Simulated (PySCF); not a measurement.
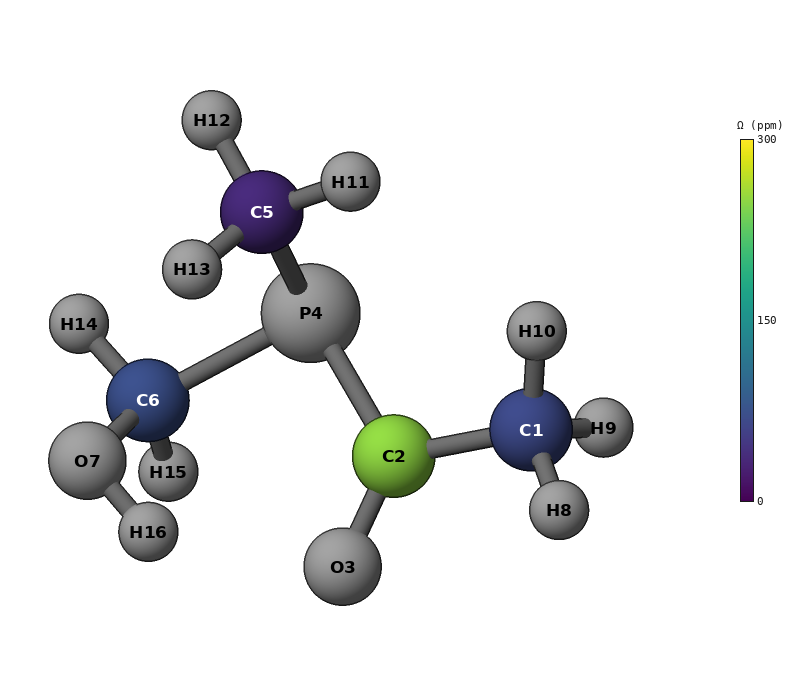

The C atoms are coloured by the span of their shielding tensor. The geometry was computed by an optimisation with PBE0-D3(BJ)/def2-SVP. No frequency run is at hand to confirm it as a minimum. Properties computed with GIAO PBE0/pcSseg-1 NMR shielding, non-relativistic, IEF-PCM water (PySCF 2.14.0). Principal shieldings σ11 ≤ σ22 ≤ σ33, span Ω = σ33 − σ11, skew κ = 3(σiso − σ22)/Ω.

Question: Which C atom has the most anisotropic shielding?

Answer: C2, with a span of 250 ppm.

Give the shielding tensors of the C atoms.

```csv
atom,σ11,σ22,σ33,σiso,Ω,κ
C1,121.6,137.3,189.2,149.4,67.6,0.54
C2,−160.2,−109.9,89.9,−60.1,250.1,0.60
C5,159.0,184.0,194.8,179.2,35.8,−0.40
C6,92.3,115.7,165.3,124.4,72.9,0.36
```

Shieldings and span in ppm.

The PBE0/pcSseg-1 NMR shielding run behind this (16 atoms in its input) took 24 s of wall time on one thread of Arm Neoverse V1, with a peak memory of 0.92 GiB. The host was shared with other jobs.
